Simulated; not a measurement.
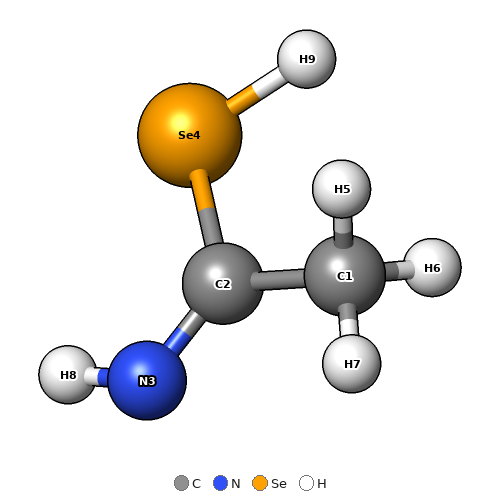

The system is C2H5NSe, SMILES CC(=N)[SeH]; the picture shows the reference structure. Coordinates scanned: (1) dihedral C1–C2–Se4–H9; (2) dihedral C1–C2–N3–H8. Nothing is relaxed (all other coordinates rigid). Grid: 8 × 8 points. Points are written as (first, second). All energies are given in kJ/mol relative to the lowest grid point. Energies and slopes of some neighbouring points disagree (a jump in structure or state, or too coarse a mesh). The dihedral twists a double bond; near 90° a spin-restricted reference is unreliable. These are results of RKS BHLYP-D4/def2-TZVP, not measurements.

Its coordinates:

```xyz
9

C     0.4156    0.7907   -0.5505
C     0.0459   -0.5407    0.0108
N     0.5294   -1.5984   -0.4405
Se   -1.2227   -0.5360    1.4749
H     0.8578    1.4160    0.2168
H    -0.4638    1.3006   -0.9275
H     1.1241    0.6479   -1.3544
H     0.2044   -2.4350    0.0193
H    -1.4022    0.9087    1.5342
```

Range: dihedral C1–C2–Se4–H9 from −180 to 135°; dihedral C1–C2–N3–H8 from −180 to 135°.

> What will the energy surface look like?

The lowest grid point is at (0°, −180°). Some other grid points that lie below all their computed neighbours, which need not make them true minima: (−180°, −180°) (4.0 kJ/mol higher); (−180°, 0°) (11 kJ/mol higher); (0°, 0°) (13 kJ/mol higher). The highest grid point, (−90°, 90°), lies 213 kJ/mol above the lowest.

```csv
"dihedral C1–C2–N3–H8 ↓, dihedral C1–C2–Se4–H9 →",−180,−135,−90,−45,0,45,90,135
135,68,83,89,70,65,83,91,75
90,166,187,213,187,163,184,210,187
45,74,86,107,97,75,80,102,93
0,11,23,33,22,13,22,33,23
−45,74,93,102,80,75,97,107,86
−90,166,187,210,184,163,187,213,187
−135,68,75,91,83,65,70,89,83
−180,4,10,15,6,0,6,15,10
```

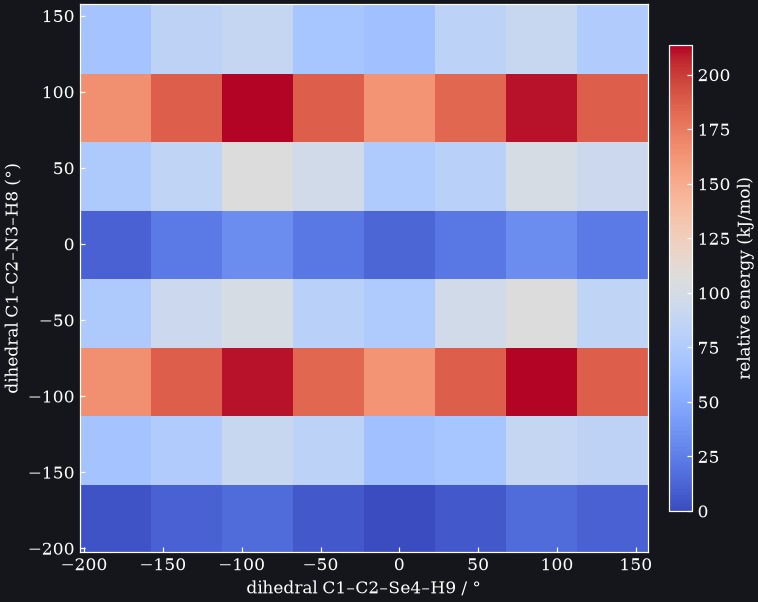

The picture shows one coloured cell a grid point.

The whole map (64 points run) took 13 min on 1 thread of Arm Neoverse V1, with other jobs on the host.
